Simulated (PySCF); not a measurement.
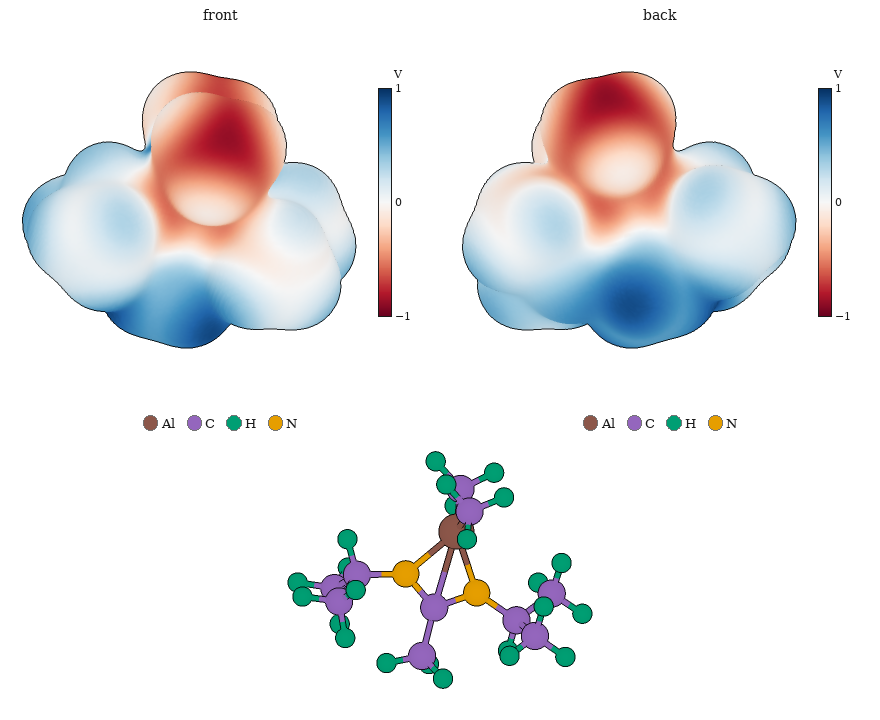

Figure. C₁₀H₂₃AlN₂. The molecular electrostatic potential painted on the density surface at 0.001 e/bohr³, seen from the front and from behind; the colour scale runs from red (negative) to blue (positive). The bare structure is drawn below in the same view.

Geometry: PBE0-D3(BJ)/def2-SVP.

All numbers below come from PBE0/pcSseg-1 Al:pcSseg-2, SCF density, gas phase, non-relativistic in PySCF 2.14.0.

```xyz
36

Al    1.2253   -0.0608    1.0164
C     0.9884   -0.1664    2.9679
H    -0.0748   -0.1278    3.2584
H     1.5009    0.6605    3.4897
H     1.4065   -1.1008    3.3816
C     3.0314    0.0120    0.2365
H     3.0044    0.1014   -0.8625
H     3.6214   -0.8899    0.4760
H     3.6095    0.8710    0.6198
N    -0.1003    1.0344    0.0948
C    -0.4675    2.3976   -0.1952
C     0.3371    2.9421   -1.3745
C    -0.2655    3.2454    1.0540
C    -0.6749   -0.0551   -0.4083
C    -1.8827    0.0064   -1.2952
N    -0.0469   -1.1520    0.0067
C    -0.3557   -2.5381   -0.2719
C    -1.7231   -2.9720    0.2546
C    -0.1305   -2.9231   -1.7338
H    -1.5406    2.4441   -0.4602
H     0.0614    3.9837   -1.6020
H     1.4136    2.9089   -1.1441
H     0.1734    2.3382   -2.2803
H     0.7953    3.2379    1.3539
H    -0.8541    2.8480    1.8937
H    -0.5605    4.2908    0.8784
H    -2.1222   -0.9642   -1.7376
H    -1.7263    0.7334   -2.1045
H    -2.7515    0.3462   -0.7102
H     0.3896   -3.1059    0.3106
H    -1.8304   -2.6879    1.3118
H    -2.5525   -2.5147   -0.3059
H    -1.8372   -4.0643    0.1786
H    -0.2169   -4.0128   -1.8647
H    -0.8600   -2.4508   -2.4096
H     0.8749   -2.6155   -2.0571
```

Question: Describe the electrostatic potential map.

Answer: The most negative region (about −0.9 V) lies over C2 and C6, the most positive (about +0.9 V) over H27, H28, H29 and H35.

Question: How polar is the molecule by this calculation?

Answer: Its dipole moment is 3.78 D.

Time and hardware: the PBE0/pcSseg-1 Al:pcSseg-2 NMR shielding run behind this (36 atoms in its input) took 2.8 min of wall time on 2 threads of Intel Xeon Platinum 8259CL, with a peak memory of 3.1 GiB. The host was shared with other jobs.
